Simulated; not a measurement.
# O on the Pb(111) surface

O atoms on one face of a Pb(111) slab of four planes, one for every four atoms of the outermost plane. The atoms were relaxed with PBE. Deeper planes are drawn paler.

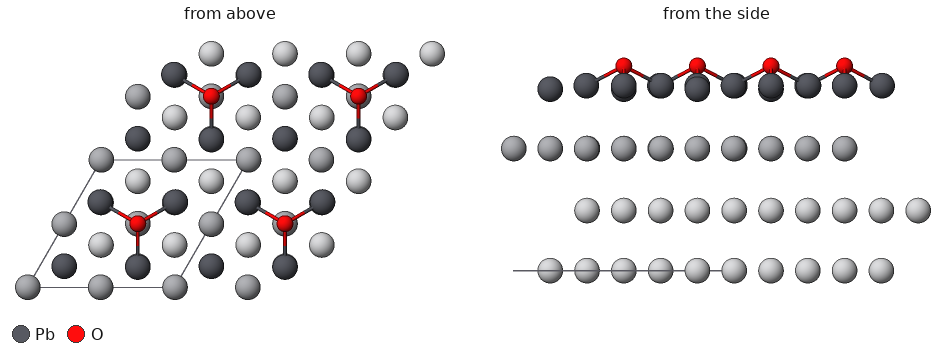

Each O sits in a hollow between three atoms, 0.98 Å above the outermost plane of Pb, with O–Pb distances of 2.26 Å. An atom of the second plane lies straight below, which makes it the hcp hollow. Whether another site would be lower in energy isn't told by this run.

Measured cost: 2.4 min on 4 threads of Arm Neoverse V2, shared host (relaxation of atoms and DOS, PBE, Pb16O, 17 atoms, k-mesh 5×5×1, cutoff 420 eV).
